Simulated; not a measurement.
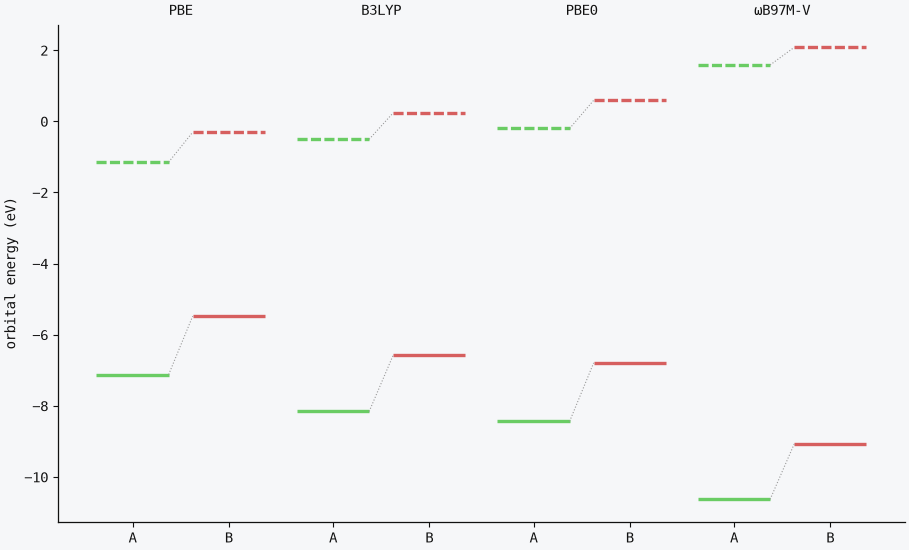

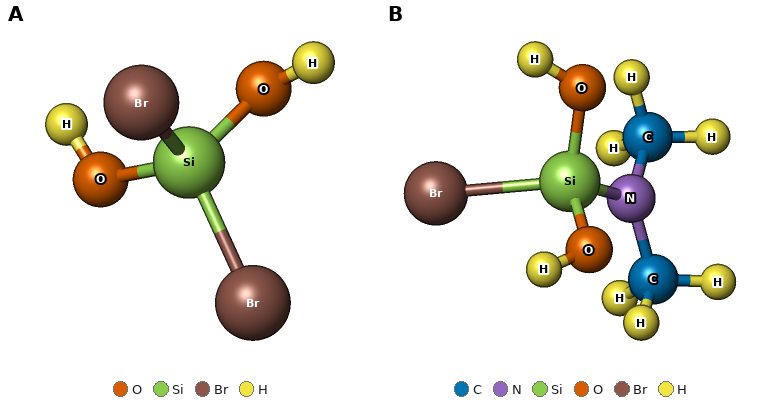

One change: A, SiH₂O₂Br₂ (SMILES O[Si](O)(Br)Br), becomes B, C₂H₈BrNO₂Si (SMILES CN(C)[Si](O)(O)Br). Br on Si is replaced by C₂H₆N (bound through N). HOMO (solid) and LUMO (dashed) computed in def2-TZVPP at PBE0-D4/def2-TZVP geometries, both minima by their frequencies, gas phase. Empty levels above zero depend strongly on the basis.

> What does the change do to HOMO and LUMO?

PBE: the HOMO rises by 1.64 eV, the LUMO rises by 0.84 eV, and the separation goes from 5.98 to 5.17 eV. B3LYP: the HOMO rises by 1.58 eV, the LUMO rises by 0.74 eV, and the separation goes from 7.65 to 6.81 eV. PBE0: the HOMO rises by 1.64 eV, the LUMO rises by 0.79 eV, and the separation goes from 8.24 to 7.38 eV. ωB97M-V: the HOMO rises by 1.56 eV, the LUMO rises by 0.50 eV, and the separation goes from 12.22 to 11.16 eV.

> Do the functionals agree on the effect?

They agree on the direction for both levels; the HOMO shift lies between 1.56 and 1.64 eV and the LUMO shift between 0.50 and 0.84 eV, while the separations themselves differ by up to 6.2 eV between functionals.

Known limits of this run: one conformer of each flexible molecule.
